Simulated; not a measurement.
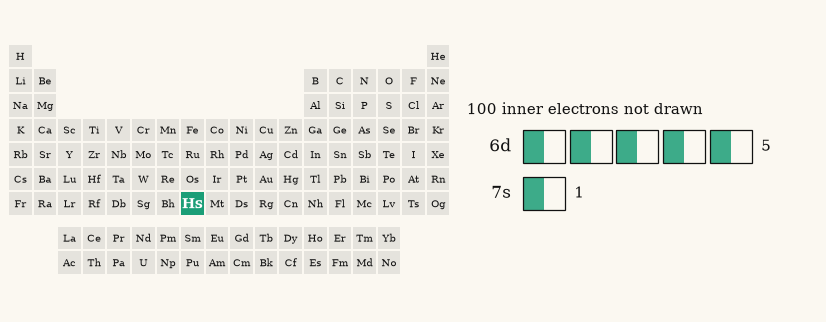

Fig. 1: Left, the place of hassium in the periodic table; right, the outer shells as the input fills them: a box for each of the 2l + 1 orbitals, shaded by the share of the shell that is filled, with the electron count at the right.

**Run report: Hs²⁺, atomic calculation**

The hassium ion Hs²⁺ in the configuration [Rn] 5f14 6d5 7s1 (open shells shared over both j by 2j + 1). Computed at this level: Dirac Kohn-Sham, PBEsol, spin-unpolarised, spherical densities, finite nucleus (the in-house radial solver).

## The input
```
Z 108
configuration [Rn] 5f14 6d5 7s1
relativity Dirac
functional pbe_sol,pbe_sol
spin unpolarised
j_filling average
nucleus finite rms 5.9666 fm
c 137.035999084
mesh_step 0.02
max_iterations 89
```

Energies in input and log are in hartree, lengths in bohr (the nuclear radius in fm).

The run was one of a batch that the task file lists, launched with:
```bash
python <driver script> task.json out
```

## The program's output
```
1s1/2   1   2.0000       -6373.79038080
2s1/2   1   2.0000       -1272.68313294
2p1/2   1   2.0000       -1237.92710200
2p3/2   1   4.0000        -913.52830656
3s1/2   1   2.0000        -337.71365788
3p1/2   1   2.0000        -320.89160559
3p3/2   1   4.0000        -243.12943327
3d3/2   1   4.0000        -216.68836369
3d5/2   1   6.0000        -202.78947979
4s1/2   1   2.0000         -94.69366452
4p1/2   1   2.0000         -86.57260688
4p3/2   1   4.0000         -64.74995886
4d3/2   1   4.0000         -52.04276653
4d5/2   1   6.0000         -48.38305449
4f5/2   1   6.0000         -31.66221771
4f7/2   1   8.0000         -30.60255826
5s1/2   1   2.0000         -23.98337784
5p1/2   1   2.0000         -20.43692958
5p3/2   1   4.0000         -14.37725781
5d3/2   1   4.0000          -9.20080093
5d5/2   1   6.0000          -8.32637995
5f5/2   1   6.0000          -2.35878954
5f7/2   1   8.0000          -2.19350745
6s1/2   1   2.0000          -4.52689092
6p1/2   1   2.0000          -3.33258706
6p3/2   1   4.0000          -2.20408151
6d3/2   1   2.0000          -0.89941725
6d5/2   1   3.0000          -0.81565236
7s1/2   1   1.0000          -0.87622064
Etot -42850.425174531876
Ekin 58819.722562299474
Encl -116436.65553776355
Eh 15408.837929212787
Exc -642.3301282805816
err 9.856823800675157e-09
it 15
```

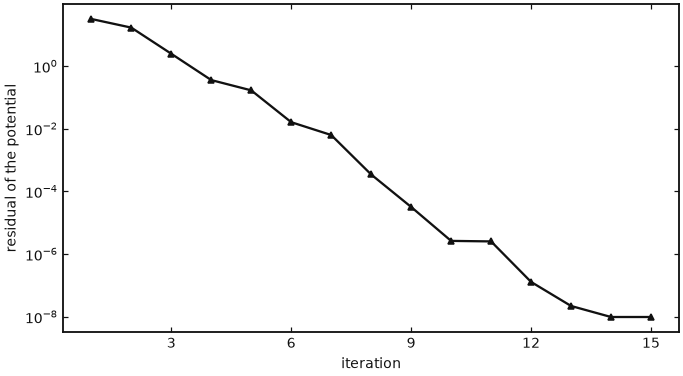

Fig. 2: Convergence: residual of the potential against the iteration. The residual falls almost steadily, with no more than small rises or pauses. It goes from 32 to 9.9×10⁻⁹ in 15 steps.

## Outcome

| quantity | value |
| --- | --- |
| outcome | converged |
| total energy | −42850.4252 hartree |
| kinetic energy | 58819.7226 hartree |
| electron–nucleus energy | −116436.6555 hartree |
| Hartree energy | 15408.8379 hartree |
| exchange–correlation energy | −642.330128 hartree |
| radius at density 0.001 e/bohr³ | 3.99 bohr |
| SCF iterations | 15 |
| hardware | 1 thread of Arm Neoverse V1, 23 GiB of memory available, shared host |

## What is odd here

A numerical setting was moved from its usual value: mesh step h = 0.02. The program ran to the end, and its total energy equals that of the same run with the usual input (−42850.42518 hartree) within 10⁻⁵ hartree, so the oddity leaves no trace in it.

Run times: of two timed runs behind this, the shorter needed 0.1 s of wall time and the longer 0.22 s, on one thread of Arm Neoverse V1. The machines were shared with other jobs.
